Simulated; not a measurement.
# Offsets and T(E) for GaN/AlN, part 5 of 5

Is the second crystal in GaN/AlN a barrier for electrons, for holes, or both? The lead is GaN zinc blende(001) and the layer set into it AlN zinc blende(001), on a common net of side 3.217 Å (+0.0 % and +3.4 % against typed lattice constants near PBE's). Layer spacings come from each crystal relaxed along the normal on that net, and the joins take bond lengths estimated from both crystals. The first steps treat the bulk crystals alone. PBEsol has lattice constants of its own, so the true strain differs. A measured valence offset exists (0.60 eV, GaN higher) and is compared at the end.

PBEsol DFT, plane waves, PAW files (the session's first sound run).

So far. Step 12 (Aligning the bands): The valence offset is -0.74 eV. Inside the windows the averaged potential varies by 0.0024 eV at most, within the program's limit of 0.03 eV. By hand: the valence edge lies +4.327 eV from the mean potential in the first crystal and +3.542 eV in the second, and the means differ by +0.040 eV across the join, so the offset is (+3.542) − (+4.327) + (+0.040) = -0.745 eV. Step 14 (Relaxation): The largest force component on a free atom ends at 0.0050 eV/Å.

## 15. T(E) with relaxed joins, stack GaN 16 / AlN 12, barrier thickness 12.53 Å

This step: PBEsol DFT, plane waves, PAW files; ballistic transmission by layer matching, the first crystal as both leads.

T(E) again on the relaxed positions.

input.yaml

```yaml
crystal:
  lattice:
    - [3.217, 0.0, 0.0]
    - [0.0, 3.217, 0.0]
    - [0.0, 0.0, 30.266266276]
  atoms:
    - { symbol: "N", position: [0.5, 0.0, -0.0004483051] }
    - { symbol: Ga, position: [0.5, 0.5, 0.0365759183] }
    - { symbol: "N", position: [0.0, 0.5, 0.0733675328] }
    - { symbol: Ga, position: [0.0, 0.0, 0.1100512992] }
    - { symbol: "N", position: [0.5, 0.0, 0.1467350656] }
    - { symbol: Ga, position: [0.5, 0.5, 0.183418832] }
    - { symbol: "N", position: [0.0, 0.5, 0.2201025984] }
    - { symbol: Ga, position: [0.0, 0.0, 0.2567863648] }
    - { symbol: "N", position: [0.5, 0.0, 0.2934701312] }
    - { symbol: Ga, position: [0.5, 0.5, 0.3301538976] }
    - { symbol: "N", position: [0.0, 0.5, 0.366837664] }
    - { symbol: Ga, position: [0.0, 0.0, 0.4035214304] }
    - { symbol: "N", position: [0.5, 0.0, 0.4402051968] }
    - { symbol: Ga, position: [0.5, 0.5, 0.4768889632] }
    - { symbol: "N", position: [0.0, 0.5, 0.5135568734] }
    - { symbol: Ga, position: [0.0, 0.0, 0.5503307948] }
    - { symbol: "N", position: [0.5, 0.0, 0.5873375428] }
    - { symbol: Al, position: [0.5, 0.5, 0.6213718047] }
    - { symbol: "N", position: [0.0, 0.5, 0.6557036892] }
    - { symbol: Al, position: [0.0, 0.0, 0.6901297402] }
    - { symbol: "N", position: [0.5, 0.0, 0.7245562668] }
    - { symbol: Al, position: [0.5, 0.5, 0.7589816561] }
    - { symbol: "N", position: [0.0, 0.5, 0.7934121894] }
    - { symbol: Al, position: [0.0, 0.0, 0.8278436418] }
    - { symbol: "N", position: [0.5, 0.0, 0.8622758732] }
    - { symbol: Al, position: [0.5, 0.5, 0.8967102728] }
    - { symbol: "N", position: [0.0, 0.5, 0.9311481209] }
    - { symbol: Al, position: [0.0, 0.0, 0.9654978504] }
kpoints:
  mp_grid: { grid: [8, 8, 1] }
scf:
  occupations: { method: fixed }
  max_iter: 120
hamiltonian:
  xc: pbesol
output:
  eigenvalues: true
  dos: null
  transmission:
    leads: [[7, 9]]
    kpoints: [[0.0, 0.0]]
    e_range: [-1.5, 3.6]
    de: 0.06
  write_potential: true
  write_density: true
  volumetric_format: npy
checkpoint:
  write: relaxed.run
  compress: false
  write_wavefunctions: false
```

The run is started by

```
dft run input.yaml --threads 4 --pin off --max-ram 10240MiB --backend cpu --events-out ev --progress --plain --runs-dir out
```

Numbers of over 12 decimals in the logs are rounded to 6 here.

What it wrote:

```text
[...]
Crystal: 28 atoms, lattice volume = 313.228 Å³
Basis set: ecut = 420 eV, 6117 PW (Γ)
Bands: 124, of which v1, the nominal top of the filled ones, is band 96 counted from 1 (95 counted from 0)
Symmetry: 4 space group operations
[...]
k-points: 25 of 64
[...]
SCF iter   1: F=—  HF=-38417.969294 eV  |F-HF|=—  |Δ(HF+E_count)|=         —  Δρ=1.14e-2  dr2=4.29e-1  ethr=1.77e-3  ⟨swp⟩=4.9  Hψ=10193  notcnv=0  defer=618
[...]
SCF iter   8: F=-38417.847736 eV  HF=-38417.847736 eV  |F-HF|=4.58e-10  |Δ(HF+E_count)|=   3.29e-8  Δρ=2.23e-6  dr2=1.13e-8  ethr=5.21e-11  ⟨swp⟩=13.9  Hψ=14861  notcnv=0
SCF 1 converged in 8 iterations: F = -38417.847736 eV  dr2 = 1.13e-8
[...]
transmission: 7 of 39 steps passed
transmission: 11 of 39 steps passed
[...]
transmission: 39 of 39 steps passed
SCF converged after 8 iterations
Free energy (F): -38417.847736 eV
[...]
Internal energy: -38417.847736 eV  (E = F + TS)
E sigma→0 (E₀):  -38417.847736 eV
Fermi energy:    8.448710 eV
[...]
--- Band table (eV; the first three rows and the last of 25) ---
  k-point 0: bands = [... 92 lower, 8.1971, 8.4250, 8.4251, 8.4487, 10.4669, 11.0904, 11.1796, 11.6492, ... 24 higher]
  k-point 1: bands = [... 92 lower, 8.1689, 8.2838, 8.3593, 8.3793, 11.2258, 11.6001, 11.6524, 12.1104, ... 24 higher]
  k-point 2: bands = [... 92 lower, 7.9983, 8.0007, 8.0592, 8.2189, 12.3795, 12.4710, 12.6459, 12.7338, ... 24 higher]
  k-point 24: bands = [... 92 lower, 6.1742, 6.1904, 6.1904, 6.2142, 11.3974, 11.4408, 12.0433, 12.0582, ... 24 higher]
--- Transmission ---
  basis      : 89 plane waves across, 39 finite elements along
  points     : 1, as listed
[...]
crystal 0  : N1Ga1, at the sites [7, 9], period 2.2206 Å, over 17.76 Å; its Hamiltonian steps by up to 0.4 meV
[...]
channels       : 0.000000e0 a spin
[...]
slowest decay  : 0.1219 /Å at (0.0000, 0.0000)
  junction   : crystal 0 to crystal 0, 10.03 to 38.08 Å
    transmission   : 0.000000e0 a spin
[...]
```

Elapsed: 33 s, on 4 threads of Arm Neoverse V2, shared host; peak memory 1.4 GiB; 2.1 min of CPU time.

Numbers from this step:

```
free energy                      : -38417.8477 eV
gap on the k-mesh                : 2.018 eV
potential step in the lower lead : 0.4 meV
```

One spin. Table of transmission, mean over the listed wavevectors by energy, zero at the highest filled level on the SCF mesh:

| energy (eV) | transmission, mean over the listed wavevectors |
| --- | --- |
| -1.5000 | 2.40 |
| -1.3200 | 2.80 |
| -1.2600 | 2.74 |
| -1.0200 | 2.30 |
| -0.9000 | 2.83 |
| -0.7800 | 1.20 |
| -0.4800 | 0.244 |
| -0.2400 | 0.113 |
| 0.0000 | 0.0482 |
| 0.2400 | 0 |
| 0.4800 | 0 |
| 0.7200 | 0 |
| 1.0200 | 0 |
| 1.2600 | 0 |
| 1.5000 | 0 |
| 1.7400 | 3.1e-4 |
| 1.9800 | 0.00781 |
| 2.2200 | 0.0169 |
| 2.5200 | 0.0408 |
| 2.6400 | 0.834 |
| 2.7600 | 0.0428 |
| 3.0000 | 0.0931 |
| 3.2400 | 0.540 |
| 3.4800 | 1.40 |

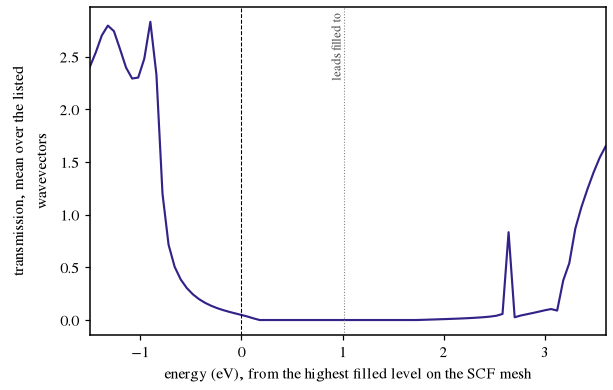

Transmission, mean over the listed wavevectors, plotted against energy.

At the listed wavevectors the lead's channels close after +0.12 eV and open again at +1.74 eV (grid energies). At +1.94 eV, 0.2 eV over the upper of these grid energies, the mean transmission is 0.0065, and at -0.08 eV it is 0.068. In the worse lead the potential repeats within 0.4 meV, which the program lets pass.

## 16. Band offsets on the relaxed joins

This step: Band offsets by the line-up of averaged potentials, PBEsol DFT, plane waves, PAW files.

The spacings at the joins set the interface dipole, so the alignment is repeated on the relaxed stack.

align.yaml

```yaml
offset:
  left: { bulk: { run: GaN.run }, window: [6.094, 10.535], period: 2.2206 }
  right: { bulk: { run: AlN.run }, window: [21.399, 25.566], period: 2.0835 }
  interface: { run: relaxed.run, axis: 3 }
```

The run is started by

```
dft align-bands align.yaml -- --threads 4 --pin off
```

What it wrote:

```text
valence offset -0.567 eV, conduction offset +0.650 eV (right less left)
[...]
line-up +0.2178 eV
```

It took 0.07 s on 4 threads.

Numbers from this step:

```
valence-band offset                            : -0.5670 eV
conduction-band offset                         : 0.6503 eV
line-up of the mean potentials                 : 0.2178 eV
climb of the potential across the left window  : 2.31e-4 eV
climb of the potential across the right window : 0.001853 eV
```

The valence offset is -0.57 eV. Inside the windows the averaged potential varies by 0.0025 eV at most, within the program's limit of 0.03 eV. By hand: the valence edge lies +4.327 eV from the mean potential in the first crystal and +3.542 eV in the second, and the means differ by +0.218 eV across the join, so the offset is (+3.542) − (+4.327) + (+0.218) = -0.567 eV.

## 17. A check of the settings

This step: PBEsol DFT, plane waves, PAW files; ballistic transmission by layer matching, the first crystal as both leads; changed: hamiltonian.xc = "revpbe", scf.eigensolver.kind = "davidson", hamiltonian.dispersion = "d4".

System of this step: GaN (16) / AlN (2). The cell holds 18 atoms: 9 N, 8 Ga and 1 Al. Its edges and angles: a = 3.217 Å, b = 3.217 Å, c = 19.979 Å, α = 85.4°, β = 85.4°, γ = 90.0°. Regions: 0: GaN, 16 atoms (8 N and 8 Ga); 1: AlN, 2 atoms (1 N and 1 Al). The structure's axis is c.

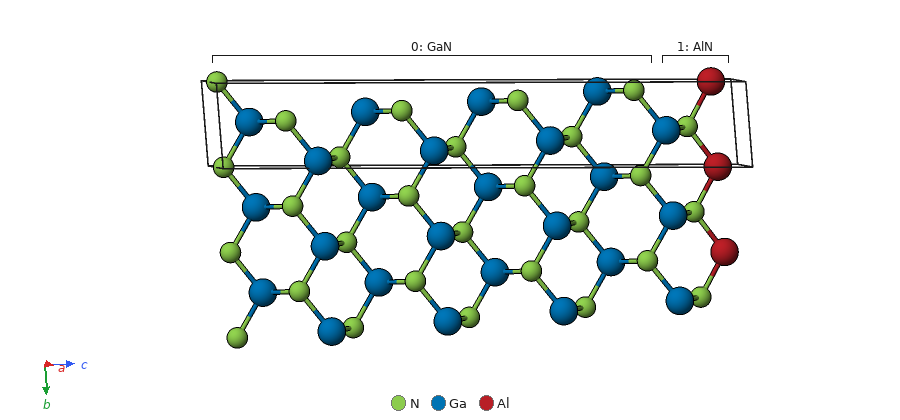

The cell of this step (nitrogen green, gallium blue, aluminium red). 1×3×1 cells are drawn. Some periodic images of atoms are drawn too.

This run repeats an earlier one, its twin (the barrier run, GaN 16 / AlN 2), with three settings changed (hamiltonian.xc, scf.eigensolver.kind, hamiltonian.dispersion; files written aside). It is meant to test how much rests on the functional, whether the numerical route changes the result or only the time and that a pairwise dispersion term, which adds to the energy and not to the potential, leaves the transmission of fixed atoms as it is. Where the input is shown as a difference, that is against the step before, not the twin.

input.yaml

```yaml
crystal:
  lattice:
    - [3.217, 0.0, 0.0]
    - [0.0, 3.217, 0.0]
    - [1.6085, 1.6085, 19.8487044043]
  atoms:
    - { symbol: "N", position: [0.5, 0.0, 0.0] }
    - { symbol: Ga, position: [0.4720314077, 0.4720314077, 0.0559371846] }
    - { symbol: "N", position: [-0.0559371846, 0.4440628154, 0.1118743691] }
    - { symbol: Ga, position: [-0.0839057769, -0.0839057769, 0.1678115537] }
    - { symbol: "N", position: [0.3881256309, -0.1118743691, 0.2237487383] }
    - { symbol: Ga, position: [0.3601570386, 0.3601570386, 0.2796859229] }
    - { symbol: "N", position: [-0.1678115537, 0.3321884463, 0.3356231074] }
    - { symbol: Ga, position: [-0.195780146, -0.195780146, 0.391560292] }
    - { symbol: "N", position: [0.2762512617, -0.2237487383, 0.4474974766] }
    - { symbol: Ga, position: [0.2482826694, 0.2482826694, 0.5034346612] }
    - { symbol: "N", position: [-0.2796859229, 0.2203140771, 0.5593718457] }
    - { symbol: Ga, position: [-0.3076545152, -0.3076545152, 0.6153090303] }
    - { symbol: "N", position: [0.1643768926, -0.3356231074, 0.6712462149] }
    - { symbol: Ga, position: [0.1364083003, 0.1364083003, 0.7271833995] }
    - { symbol: "N", position: [-0.391560292, 0.108439708, 0.783120584] }
    - { symbol: Ga, position: [-0.4195288843, -0.4195288843, 0.8390577686] }
    - { symbol: "N", position: [0.053130292, -0.446869708, 0.893739416] }
    - { symbol: Al, position: [0.0268878692, 0.0268878692, 0.9462242616] }
kpoints:
  mp_grid: { grid: [8, 8, 1] }
scf:
  occupations: { method: fixed }
  max_iter: 120
  eigensolver: { kind: davidson }
hamiltonian:
  xc: revpbe
  dispersion: d4
output:
  eigenvalues: true
  transmission:
    leads: [[7, 9]]
    kpoints: [[0.0, 0.0]]
    e_range: [-1.5, 3.6]
    de: 0.06
  write_potential: true
  write_density: true
  volumetric_format: npy
```

The run is started by

```
dft run input.yaml --threads 4 --pin off --max-ram 10240MiB --backend cpu --events-out ev --progress --plain --runs-dir out
```

What it wrote:

```text
[...]
davidson cushion auto → on  (no smearing: the cushion is to keep the highest requested band from converging to the state above it; pin scf.eigensolver.cushion to override)
Crystal: 18 atoms, lattice volume = 205.416 Å³
Basis set: ecut = 420 eV, 4015 PW (Γ)
Bands: 94, of which v1, the nominal top of the filled ones, is band 76 counted from 1 (75 counted from 0)
Symmetry: 1 space group operations
k-points: 34 of 64 (time reversal used)
[...]
SCF iter   1: F=—  HF=-34323.258838 eV  |F-HF|=—  |Δ(HF+E_count)|=         —  Δρ=2.71e-3  dr2=1.24e-2  ethr=1.77e-3  ⟨swp⟩=7.5  Hψ=14847  notcnv=0
[...]
SCF iter   7: F=-34323.259317 eV  HF=-34323.259317 eV  |F-HF|=4.77e-8  |Δ(HF+E_count)|=   8.97e-8  Δρ=7.09e-6  dr2=8.74e-8  ethr=4.42e-10  ⟨swp⟩=3.5  Hψ=10251  notcnv=0
SCF 1 converged in 7 iterations: F = -34323.259317 eV  dr2 = 8.74e-8
[...]
transmission: 3 of 26 steps passed
transmission: 11 of 26 steps passed
transmission: 19 of 26 steps passed
transmission: 26 of 26 steps passed
SCF converged after 7 iterations
Free energy (F): -34323.259317 eV
[...]
Internal energy: -34323.259317 eV  (E = F + TS)
E sigma→0 (E₀):  -34323.259317 eV
Fermi energy:    9.464044 eV
[...]
--- Band table (eV; the first three rows and the last of 34) ---
  k-point 0: bands = [... 72 lower, 9.0563, 9.3793, 9.3808, 9.4640, 11.2999, 12.5036, 12.7002, 12.7791, ... 14 higher]
  k-point 1: bands = [... 72 lower, 9.0968, 9.1915, 9.2707, 9.3300, 12.1577, 12.8280, 13.0417, 13.2930, ... 14 higher]
  k-point 2: bands = [... 72 lower, 8.9129, 8.9678, 8.9836, 9.1620, 13.3990, 13.4985, 13.6740, 14.2229, ... 14 higher]
  k-point 33: bands = [... 72 lower, 6.7705, 6.7896, 6.8869, 6.8902, 12.7905, 13.0094, 13.2078, 13.8053, ... 14 higher]
--- Transmission ---
  basis      : 89 plane waves across, 26 finite elements along
  points     : 1, as listed
[...]
channels       : 0.000000e0 a spin
[...]
slowest decay  : 0.1278 /Å at (0.0000, 0.0000)
  junction   : crystal 0 to crystal 0, 9.95 to 27.58 Å
    transmission   : 0.000000e0 a spin
[...]
```

Elapsed: 28 s, on 4 threads; peak memory 0.97 GiB; 1.8 min of CPU time.

Numbers from this step:

```yaml
free_energy: -34323.2593 eV
fermi_energy: 9.464 eV
gap_on_the_k_mesh: 1.836 eV
potential_step_in_the_lower_lead: 1.2 meV
```

One spin. The transmission, mean over the listed wavevectors by energy, zero at the highest filled level on the SCF mesh:

```csv
energy (eV),"transmission, mean over the listed wavevectors"
-1.5000,2.27
-1.2600,2.22
-1.0200,2.15
-0.7800,2.05
-0.4800,1.84
-0.2400,1.48
0.0000,0.642
0.2400,0
0.4800,0
0.7200,0
1.0200,0
1.2600,0
1.5000,0
1.7400,0.174
1.9800,0.749
2.2200,0.833
2.5200,0.873
2.7600,0.885
2.8200,0.886
3.0000,0.876
3.2400,0.895
3.4800,1.65
```

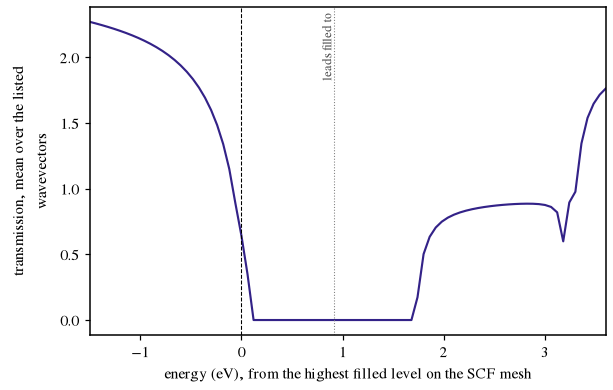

Transmission, mean over the listed wavevectors against energy.

The mean transmission between -1.50 and +3.60 eV is 0.912 against 0.961 in the twin: a change of -5 %, at 1.4 times the CPU time.

## 18. Summary of results

- valence-band offset (barrier less lead): -0.745 eV
- conduction-band offset (barrier less lead): 0.472 eV
- valence-band offset, relaxed joins: -0.567 eV
- conduction-band offset, relaxed joins: 0.650 eV

**Reading.** On joins as laid the valence offset is -0.74 eV and the conduction offset +0.47 eV. The second crystal's gap straddles the lead's (type I), so it is a barrier for electrons and for holes. Relaxing the joins moves the cell's gap from 2.03 to 2.02 eV. The offsets join the lowest edges, whatever their valley, so carriers of one wavevector can meet a higher barrier. On relaxed joins the offsets are -0.57 and +0.65 eV, of the same type. Experiment puts the valence edge of GaN 0.60 ± 0.24 eV above that of AlN (photoemission on the polar wurtzite face, quoted from earlier work; Band offsets of non-polar A-plane GaN/AlN and AlN/GaN heterostructures measured by X-ray photoemission spectroscopy, 2014). This run gives +0.57 eV, within 0.1 eV of it. Strain and layer thickness needn't match the sample's. A semilocal functional narrows gaps, and that error enters the offsets. The transmission is the mean over the listed wavevectors alone, without spin-orbit coupling.

[Logs are printed without paths, hosts, clocks, repeated set-up lines and the standing remarks that a program may print on its own settings, such as how far it seeks lower states.]

[Hosts, paths, dates, database ids (printed as entryN), source tags and the programs' standing remarks are cut or masked in the printed files.]
